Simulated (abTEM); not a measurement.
# AgBr along [110]: contrast against defocus

AgBr, cubic, space group Fm3̄m (No. 225), a = 5.860 Å. Simulated picture (abTEM, multislice) for a parallel beam of 200 keV electrons through 17 Å of crystal, with a spherical aberration of −8.0 µm and a 35 mrad aperture. Underfocus counts as positive. On the right, the intensity at the marked columns in five pictures at separate settings of the focus.

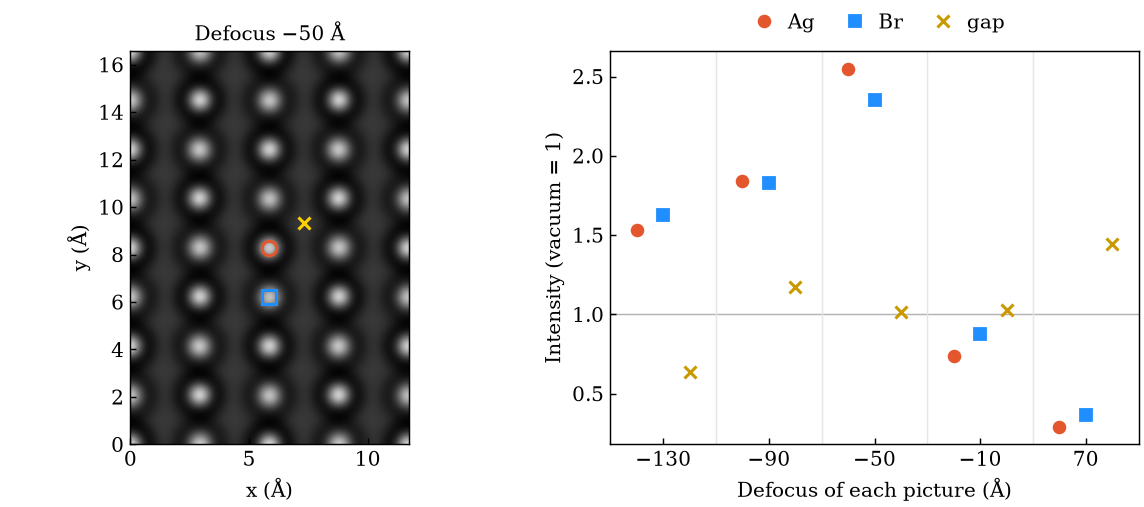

The Ag column is dark at a defocus of 70 Å (0.29 of the vacuum level) and bright at −50 Å (2.55). Whether atoms look dark or bright is a matter of focus, which is why such pictures are read beside a simulation. In the picture shown, the darkest of these places is the gap between the columns (1.01) and the brightest the Ag column (2.55).

The run (abTEM, HRTEM image, AgBr) took 5.2 s on 1 thread of Arm Neoverse V2, shared host.
